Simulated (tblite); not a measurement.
**GFN2-xTB run of C2H4S2 (SMILES C=C(S)S)**

Aim: the vertical singlet–triplet gap of C2H4S2 at GFN2-xTB, from 2 runs. 

Program for the calculation: tblite 0.8.0.

17 further runs of the same task are left out: 17 set aside as unsound or not needed.

## Step 1: The molecule

C2H4S2 has 8 atoms, charge 0, and is taken as a singlet. As SMILES, `C=C(S)S`. The coordinates come from a GFN2-xTB relaxation. This is one conformer, not always the lowest.

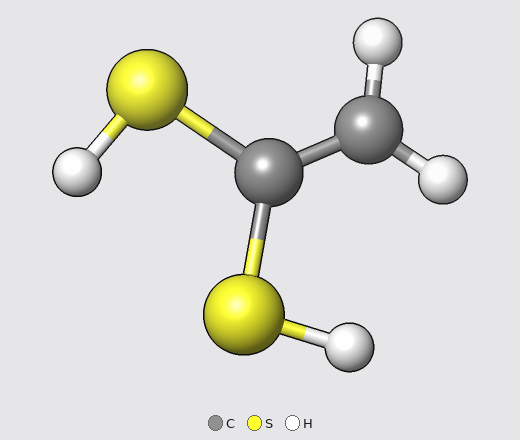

The structure, seen from a chosen angle (carbon grey, sulfur yellow, hydrogen white).

## Step 2: Energy and gradient at GFN2-xTB

Contents of script.py:

```python
import json
import numpy as np
from tblite.interface import Calculator

symbols = ["C", "C", "S", "S", "H", "H", "H", "H"]
numbers = np.array([6, 6, 16, 16, 1, 1, 1, 1])
positions = np.array([
    [-0.253820, 1.000470, -0.628700],
    [-0.158340, -0.117310, 0.078630],
    [1.369530, -0.890560, 0.529190],
    [-1.591270, -0.976570, 0.663710],
    [0.613390, 1.526930, -0.986310],
    [-1.216650, 1.415410, -0.865860],
    [2.163540, 0.000720, -0.059040],
    [-0.926380, -1.959100, 1.268380],
]) / 0.529177210903

calc = Calculator("GFN2-xTB", numbers, positions, charge=0, uhf=0)
calc.set("accuracy", 0.1)
calc.add("spin-polarization", 1.0)
sp = calc.singlepoint()

print(f"Energy: {sp.get('energy') * 27.211386:.8f} eV")
eps = np.atleast_2d(sp.get("orbital-energies")) * 27.211386
occ = np.atleast_2d(sp.get("orbital-occupations"))
filled = occ.sum(axis=0) if eps.shape[0] == 1 else occ[0]
homo = np.nonzero(filled > 0.5)[0].max()
print("  MO   occupation   energy/eV")
for i in range(max(0, homo - 4), min(eps.shape[1], homo + 5)):
    print(f"{i + 1:4d} {filled[i]:10.4f} {eps[0, i]:12.4f}")
mu = sp.get("dipole") * 2.541746
print(f"|mu|: {np.linalg.norm(mu):.4f} D, components " + " ".join(f"{c:.4f}" for c in mu))
q = sp.get("charges")
g = sp.get("gradient")
print("atom     charge      dE/dx        dE/dy        dE/dz   (Eh/bohr)")
for i, s in enumerate(symbols):
    print(f"{s:<2}{i + 1:<3} {q[i]:9.4f} {g[i, 0]:12.7f} {g[i, 1]:12.7f} {g[i, 2]:12.7f}")
print(f"gradient norm {np.linalg.norm(g):.6f} Eh/bohr")
out = {k: np.asarray(sp.get(k)).tolist() for k in ("energy", "gradient", "charges", "dipole", "orbital-energies", "orbital-occupations")}
out.update(symbols=symbols, positions=(positions * 0.529177210903).tolist())
json.dump(out, open("results.json", "w"))
```

Run with:

```bash
$ python script.py
```

The log of the run:

```text
------------------------------------------------------------
  cycle        total energy    energy error   density error
------------------------------------------------------------
      1     -12.74462956839  -1.2872065E+01   1.3196760E-01
      2     -12.75205896822  -7.4293998E-03   8.4339532E-02
      3     -12.73750882838   1.4550140E-02   4.8325501E-02
      4     -12.76842490834  -3.0916080E-02   9.4338053E-03
      5     -12.76847418897  -4.9280631E-05   2.4673822E-03
      6     -12.76848112257  -6.9336040E-06   1.2909878E-03
      7     -12.76848371519  -2.5926140E-06   6.6669995E-04
      8     -12.76848416619  -4.5100687E-07   2.7672472E-04
      9     -12.76848423914  -7.2943424E-08   7.7330295E-05
     10     -12.76848424392  -4.7787321E-09   2.1513137E-05
     11     -12.76848424455  -6.3980998E-10   6.3051603E-06
     12     -12.76848424467  -1.1793944E-10   2.2273302E-06
     13     -12.76848424467  -1.7976731E-12   6.9991679E-07
------------------------------------------------------------

 total:                                   0.011 sec
Energy: -347.44815342 eV
  MO   occupation   energy/eV
   8     1.0000     -13.0558
   9     1.0000     -12.9922
  10     1.0000     -12.3989
  11     1.0000     -10.8125
  12     1.0000     -10.3219
  13     0.0000      -6.5151
  14     0.0000      -6.3602
  15     0.0000      -5.3535
  16     0.0000      -3.7889
|mu|: 1.8312 D, components 1.4950 0.8729 -0.5969
atom     charge      dE/dx        dE/dy        dE/dz   (Eh/bohr)
C 1     -0.1179   -0.0000873   -0.0000640    0.0000230
C 2      0.0947   -0.0001067   -0.0001098    0.0000302
S 3     -0.2254   -0.0001484   -0.0000185    0.0000379
S 4     -0.2096    0.0001022   -0.0000766    0.0000580
H 5      0.0465    0.0000462    0.0001113   -0.0000625
H 6      0.0588    0.0001317    0.0000181    0.0000063
H 7      0.1699    0.0000809    0.0000659   -0.0000457
H 8      0.1830   -0.0000185    0.0000737   -0.0000473
gradient norm 0.000370 Eh/bohr
```

Wall time 0.27 s (1 thread of Intel Xeon at 2.70GHz, shared host).

## Step 3: The triplet, same level

Contents of xtb_job.py:

```python
"""GFN2-xTB energy and gradient with ASE"""
import json
import numpy as np
from ase import Atoms
from tblite.ase import TBLite
from ase.units import Debye

atoms = Atoms(
    symbols=["C", "C", "S", "S", "H", "H", "H", "H"],
    positions=[
        [-0.253820, 1.000470, -0.628700],
        [-0.158340, -0.117310, 0.078630],
        [1.369530, -0.890560, 0.529190],
        [-1.591270, -0.976570, 0.663710],
        [0.613390, 1.526930, -0.986310],
        [-1.216650, 1.415410, -0.865860],
        [2.163540, 0.000720, -0.059040],
        [-0.926380, -1.959100, 1.268380],
    ],
)
start = atoms.get_positions()

atoms.calc = TBLite(
    method="GFN2-xTB",
    multiplicity=3,
    accuracy=0.1,
    spin_polarization=1.0,
)
print(f"Energy: {atoms.get_potential_energy():.6f} eV")
print(f"Dipole: {np.linalg.norm(atoms.get_dipole_moment()) / Debye:.4f} D")
print("Charges:", np.round(atoms.get_charges(), 4))
print("Forces (eV/angstrom):")
for a, F in zip(atoms, atoms.get_forces()):
    print(f"{a.symbol:<2} {F[0]:11.6f} {F[1]:11.6f} {F[2]:11.6f}")
json.dump(dict(energy=atoms.get_potential_energy(), forces=atoms.get_forces().tolist(), dipole=atoms.get_dipole_moment().tolist(), charges=atoms.get_charges().tolist(),
               symbols=atoms.get_chemical_symbols(), start=start.tolist(), final=atoms.positions.tolist()), open("results.json", "w"))
```

Run with:

```bash
$ python xtb_job.py
```

The log of the run:

```text
------------------------------------------------------------
  cycle        total energy    energy error   density error
------------------------------------------------------------
      1     -12.61006894485  -1.2737504E+01   1.5792339E-01
      2     -12.54896712438   6.1101820E-02   1.3466437E-01
      3     -12.59020733566  -4.1240211E-02   1.0365558E-01
      4     -12.62470462897  -3.4497293E-02   4.8407246E-02
      5     -12.62856405697  -3.8594280E-03   2.2254623E-02
      6     -12.62981250001  -1.2484430E-03   2.1043978E-02
      7     -12.62953390755   2.7859246E-04   2.0073810E-02
      8     -12.63028942868  -7.5552113E-04   1.4083500E-02
      9     -12.62949666518   7.9276351E-04   2.0809596E-02
     10     -12.63035681495  -8.6014977E-04   1.0666816E-02
     11     -12.63066249534  -3.0568039E-04   7.9539302E-04
     12     -12.63066297685  -4.8151065E-07   4.7685994E-04
     13     -12.63066358665  -6.0980033E-07   6.2692657E-05
     14     -12.63066359824  -1.1590689E-08   2.9184488E-05
     15     -12.63066359825  -1.4594548E-11   1.5952361E-05
     16     -12.63066359906  -8.1034557E-10   3.4851602E-06
     17     -12.63066359907  -7.8568263E-12   2.9404111E-06
     18     -12.63066359910  -2.5487168E-11   3.0183455E-07
------------------------------------------------------------

 total:                                   0.010 sec
Energy: -343.697863 eV
Dipole: 1.7964 D
Charges: [-0.0896  0.036  -0.2168 -0.1672  0.0454  0.0564  0.1657  0.17  ]
Forces (eV/angstrom):
C    -0.504999    4.599593   -2.893525
C     0.106679   -4.901730    3.059532
S     0.566602   -0.495873    0.322758
S    -0.615305    0.695880   -0.407763
H     0.019281    0.026590   -0.016414
H    -0.020210    0.055150   -0.030157
H    -0.128280    0.225845   -0.144055
H     0.576232   -0.205456    0.109625
```

Wall time 0.22 s (1 thread of Intel Xeon at 2.70GHz, shared host).

## Step 4: Results

Level: GFN2-xTB.

| quantity | value |
| --- | --- |
| singlet: total energy | -12.76848 Eh |
| singlet: dipole moment | 1.83 D |
| singlet: HOMO energy | -10.32 eV |
| singlet: LUMO energy | -6.52 eV |
| singlet: HOMO–LUMO gap | 3.81 eV |
| singlet: largest force on an atom | 0.008 eV/Å |
| triplet: total energy | -12.63066 Eh |
| triplet: dipole moment | 1.80 D |
| triplet: largest force on an atom | 5.779 eV/Å |
| vertical energy of the triplet above the singlet | 3.750 eV |

**Reading.** At this shape the triplet lies 3.75 eV (362 kJ/mol) above the singlet. Mulliken charges (singlet) run from -0.23 on S3 to +0.18 on H8.
